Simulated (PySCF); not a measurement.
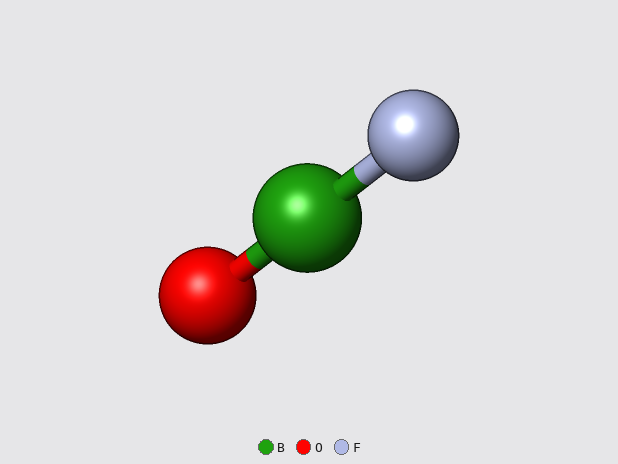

The picture shows a molecular structure as a ball-and-stick model. Every bond is drawn as one stick, whatever its order.

The computed structure is the end point of a PBE0-D4/def2-TZVP optimisation. No frequency run is at hand to confirm it as a minimum.

> Count the atoms of each element.

BOF, 3 atoms: 1 boron, 1 oxygen and 1 fluorine.

> What is the point group of this geometry?

C∞v.

> Count the bonded pairs by element.

1 B–O, 1 B–F. Sticks follow a distance rule.

The PBE0-D4/def2-TZVP relaxation behind this (3 atoms in its input) took 17 s (wall time) on 4 threads of Arm Neoverse V2. The host was shared with other jobs, which can slow a run.
